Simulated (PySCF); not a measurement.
# C5H9NO2: NMR shielding calculation

System: C5H9NO2, SMILES O=[N+]([O-])C1CCCC1.
Method: GIAO BLYP/pcSseg-1 NMR shielding, non-relativistic, gas phase (PySCF 2.14.0).

The geometry comes from this level: PBE0-D3(BJ)/def2-SVP. Figures and captions count atoms from 1; the log counts them from 0 in places.

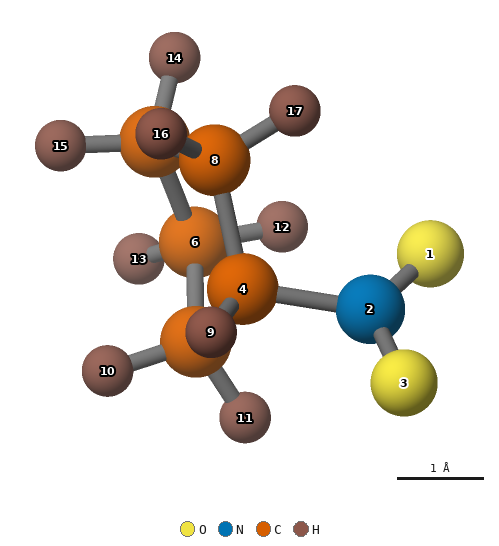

Fig. 1: The structure (ball-and-stick view, seen at a tilt; atoms are numbered from 1 in the order of the input). Bond lengths as drawn: C–C 1.52 to 1.54 Å, C–H 1.10 Å, C–N 1.51 Å and N–O 1.21 Å.

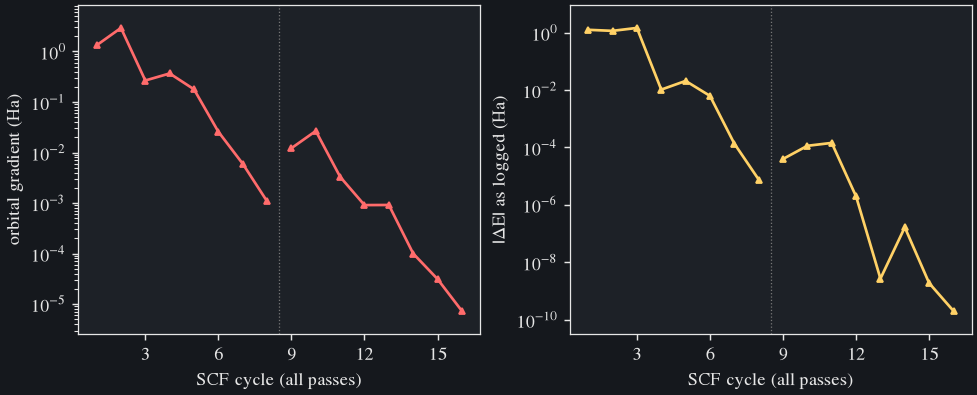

Fig. 2: Convergence of the self-consistent field: orbital gradient and size of the energy change against the SCF cycle. The dotted line marks the change from a coarse to the final integration grid. The first 8 cycles use a coarse grid, the final grid takes over at cycle 9, and the field converges after 16 cycles in all.

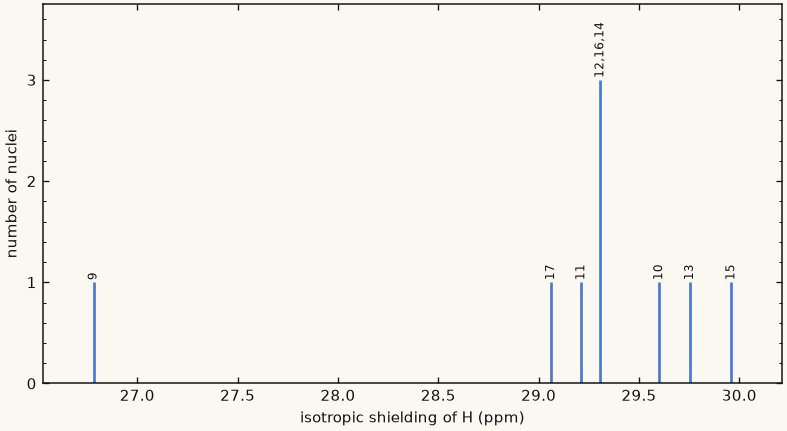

Fig. 3: Isotropic shieldings of the hydrogen nuclei in this fixed geometry, labelled by atom number; shielding grows to the right, so chemical shift grows to the left. The least shielded is H9 (26.8 ppm), the most shielded H15 (30.0 ppm).

These pictures come from the run below.

**Input**
```
{"job": {"kind": "nmr", "xc": "BLYP", "basis": "pcSseg-1", "pop": false}, "charge": 0, "multiplicity": 1}
O      1.679022     0.979383    -1.359591
N      1.988532     0.312548    -0.397394
O      3.106401    -0.066278    -0.139927
C      0.889372    -0.133007     0.531978
C      0.080135    -1.234439    -0.171436
C     -1.082558    -0.494285    -0.823803
C     -1.454557     0.541977     0.233672
C     -0.106565     1.004741     0.810911
H      1.429510    -0.496315     1.412788
H     -0.294877    -1.918312     0.607322
H      0.694290    -1.834435    -0.859016
H     -0.736009     0.005786    -1.741137
H     -1.914276    -1.161753    -1.093796
H     -2.046953     1.377095    -0.167155
H     -2.060637     0.066137     1.022491
H     -0.158707     1.223437     1.886746
H      0.240532     1.916465     0.305589
```

The first line tells a small driver script what to run in PySCF; the rest is the geometry in Å.

Run as:
```bash
OMP_NUM_THREADS=1 python <driver script> task.json out
```

**What the program printed**
```
coarse grid: 14248 points
cycle   1  E = -400.4650583675  dE =  1.253e+00  |g| = 1.321e+00  |ddm| = 3.795e+00
cycle   2  E = -399.3134546115  dE =  1.152e+00  |g| = 2.916e+00  |ddm| = 2.763e+00
cycle   3  E = -400.7705358647  dE = -1.457e+00  |g| = 2.658e-01  |ddm| = 2.010e+00
cycle   4  E = -400.7601913976  dE =  1.034e-02  |g| = 3.665e-01  |ddm| = 4.424e-01
cycle   5  E = -400.7809585571  dE = -2.077e-02  |g| = 1.777e-01  |ddm| = 3.191e-01
cycle   6  E = -400.7872102389  dE = -6.252e-03  |g| = 2.573e-02  |ddm| = 1.364e-01
cycle   7  E = -400.7873463371  dE = -1.361e-04  |g| = 5.993e-03  |ddm| = 2.760e-02
cycle   8  E = -400.7873539753  dE = -7.638e-06  |g| = 1.083e-03  |ddm| = 7.431e-03
final grid: 137800 points
cycle   9  E = -400.8918617820  dE = -3.966e-05  |g| = 1.218e-02  |ddm| = 3.110e-02
cycle  10  E = -400.8917476817  dE =  1.141e-04  |g| = 2.667e-02  |ddm| = 2.782e-02
cycle  11  E = -400.8918915959  dE = -1.439e-04  |g| = 3.304e-03  |ddm| = 1.973e-02
cycle  12  E = -400.8918935595  dE = -1.964e-06  |g| = 9.113e-04  |ddm| = 2.376e-03
cycle  13  E = -400.8918935622  dE = -2.694e-09  |g| = 9.162e-04  |ddm| = 1.175e-03
cycle  14  E = -400.8918937272  dE = -1.650e-07  |g| = 1.001e-04  |ddm| = 6.729e-04
cycle  15  E = -400.8918937291  dE = -1.877e-09  |g| = 3.130e-05  |ddm| = 1.024e-04
cycle  16  E = -400.8918937293  dE = -2.012e-10  |g| = 7.327e-06  |ddm| = 3.248e-05
converged SCF energy = -400.8918937293

GIAO shielding tensors (ppm)
atom      isotropic    diamagn.    paramagn.     s11        s22        s33       span
  0 O     -292.438     400.880    -693.318   -651.939   -400.599    175.224    827.163
  1 N     -156.616     313.003    -469.619   -253.451   -248.179     31.783    285.233
  2 O     -347.791     398.178    -745.969   -742.212   -410.077    108.916    851.127
  3 C       83.972     250.791    -166.820     56.298     66.374    129.243     72.945
  4 C      132.523     246.025    -113.501    107.101    140.357    150.112     43.011
  5 C      145.152     246.555    -101.403    121.803    155.163    158.490     36.688
  6 C      143.894     247.029    -103.135    117.025    152.324    162.334     45.309
  7 C      140.031     246.972    -106.941    115.499    142.427    162.167     46.668
  8 H       26.782      32.101      -5.319     24.016     25.739     30.590      6.574
  9 H       29.600      30.473      -0.873     25.019     28.105     35.676     10.657
 10 H       29.212      29.832      -0.620     25.485     27.491     34.661      9.177
 11 H       29.273      30.286      -1.013     26.076     26.651     35.093      9.017
 12 H       29.754      28.872       0.882     25.637     27.159     36.465     10.828
 13 H       29.345      28.848       0.496     25.385     26.980     35.670     10.285
 14 H       29.960      29.954       0.006     25.426     28.121     36.333     10.907
 15 H       29.303      29.552      -0.249     24.692     27.819     35.399     10.707
 16 H       29.062      30.115      -1.053     25.957     26.932     34.296      8.340
```

**Key numbers**

| quantity | value |
| --- | --- |
| outcome | converged |
| total energy | −400.891894 hartree |
| HOMO | −6.45 eV |
| LUMO | −2.53 eV |
| dipole moment | 3.59 D |
| isotropic shielding, O | −347.8 to −292.4 ppm |
| isotropic shielding, N | −156.6 ppm |
| isotropic shielding, C | 84.0 to 145.2 ppm |
| isotropic shielding, H | 26.8 to 30.0 ppm |
| hardware | 1 CPU thread, shared host |
| wall time | 37 s |
| peak memory | 0.97 GiB |

Hardware used: one thread of Arm Neoverse V1. The machine was shared with other jobs.
